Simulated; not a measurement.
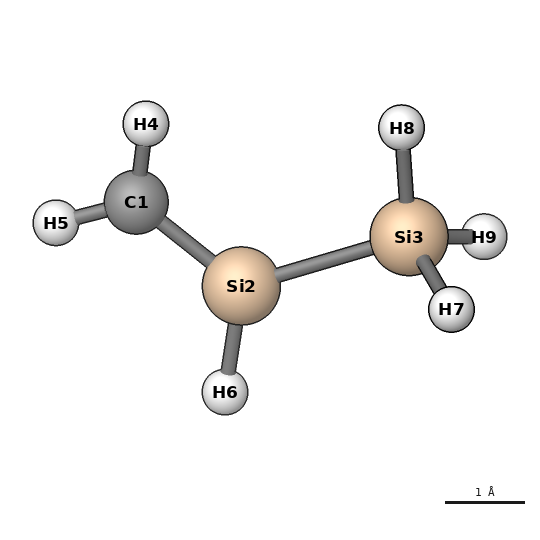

Computed geometry: PBE-D4/def2-SVP optimisation. No frequency run is at hand to confirm it as a minimum.

List the bonds and their lengths.

```json
{"bond": "C1–Si2", "length (Å)": "1.730"}
{"bond": "C1–H4", "length (Å)": "1.102"}
{"bond": "C1–H5", "length (Å)": "1.102"}
{"bond": "Si2–Si3", "length (Å)": "2.332"}
{"bond": "Si2–H6", "length (Å)": "1.502"}
{"bond": "Si3–H7", "length (Å)": "1.506"}
{"bond": "Si3–H8", "length (Å)": "1.505"}
{"bond": "Si3–H9", "length (Å)": "1.506"}
```

Run time: the calculation behind this (9 atoms in its input) took 10 s of wall time on 2 threads of Arm Neoverse V1. The host was shared with other jobs. The program was a development build.
